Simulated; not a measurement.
O$_{4}$Sn$_{2}$

The calculation's input:

```
crystal:
  periodic: [false, false, false]
  atoms:
    - {symbol: Sn, position_ang: [-1.506490, -1.010052, -0.325906]}
    - {symbol: Sn, position_ang: [1.530170, -0.278177, 0.684743]}
    - {symbol: O, position_ang: [-0.517568, 1.174999, -0.471523]}
    - {symbol: O, position_ang: [0.329793, -1.721696, -0.100739]}
    - {symbol: O, position_ang: [-0.688491, 0.625824, 0.924819]}
    - {symbol: O, position_ang: [0.852585, 1.209103, -0.711394]}
basis:
  gaussian: {orbitals: def2-TZVP, initial_orbitals: start.molden}
hamiltonian: {xc: pbe0, dispersion: d4}
scf: {omitted_lower_state_checks: [starts]}
output: {orbitals: {seedname: orbitals}}
```

Command:

```sh
dft run in.yaml --threads 4 --pin off --events-out ev --progress --plain --max-ram 8704MiB
```

Geometry: r2SCAN-D4/def2-SVP; core potentials replace the inner electrons of Sn.

Computed with an electronic-structure code, RKS PBE0-D4/def2-TZVP.

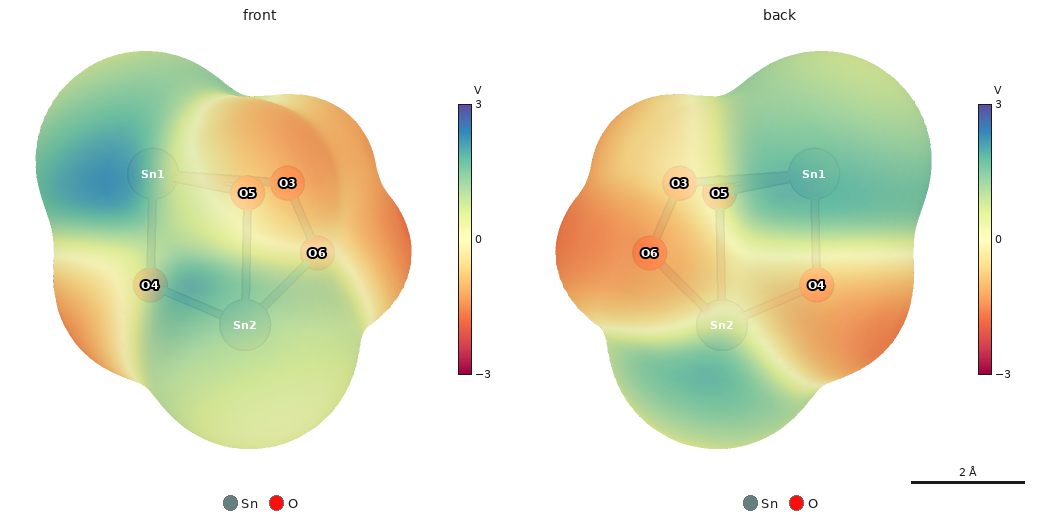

Figure 1. The molecular electrostatic potential painted on the density surface at 0.002 e/bohr³, seen from the front and from behind; the colour scale runs from red (negative) to blue (positive).

Describe the electrostatic potential map.

The most negative region (about −1.7 V) lies over O6, the most positive (about +2.3 V) over Sn1. O6 is a likely acceptor of a hydrogen bond.

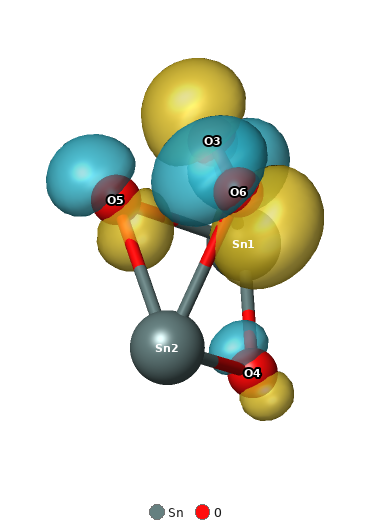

Figure 2. One frontier orbital at ±0.15 Å⁻³ᐟ² (yellow and cyan are the two phases), seen at an oblique angle.

Which orbital is it: HOMO or LUMO?

The HOMO, at −6.89 eV. By Hirshfeld shares it lies mainly on O6 (about 40 %), O3 (about 30 %), O5 (about 15 %), Sn2 (about 10 %) and Sn1 (about 5 %); π-antibonding (π*) across O6–O3.

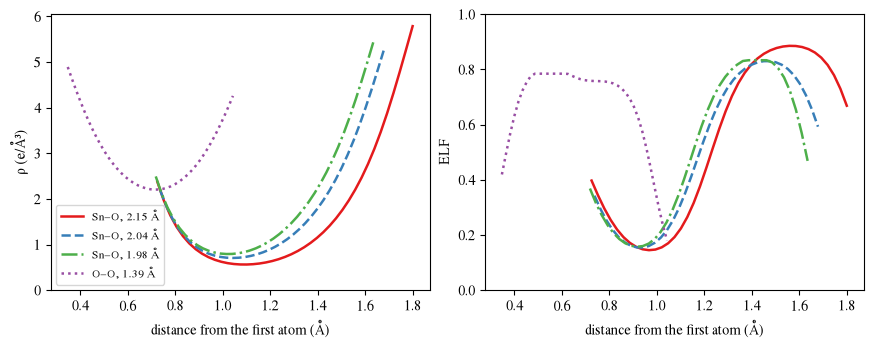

Figure 3. Electron density and electron localisation function along straight lines between neighbouring atoms. The curves leave out the atomic cores.

What can be read from the curves?

Sn–O (2.15 Å): ρ at the midpoint is about 0.56 e/Å³; the ELF peaks at about 0.90 in the valence shell of O, 0.6 Å from its nucleus, and drops to about 0.15 between the two atoms.
Sn–O (2.04 Å): the density is about 0.71 e/Å³ at the midpoint; the ELF peaks at about 0.85 in the valence shell of O, 0.6 Å from its nucleus, and drops to about 0.15 between the two atoms.
Sn–O (1.98 Å): the density is about 0.8 e/Å³ at the midpoint; the ELF peaks at about 0.85 in the valence shell of O, 0.6 Å from its nucleus, and drops to about 0.15 between the two atoms.
O–O (1.39 Å): the density is about 2.2 e/Å³ at the midpoint; the ELF peaks at about 0.80 between the atoms; localised, covalent bonding.

Run time: the PBE0-D4/def2-TZVP single point behind this (6 atoms in its input) took 3.7 s (wall time) on 4 threads of Arm Neoverse V2. The host was shared, and the program was a development build.
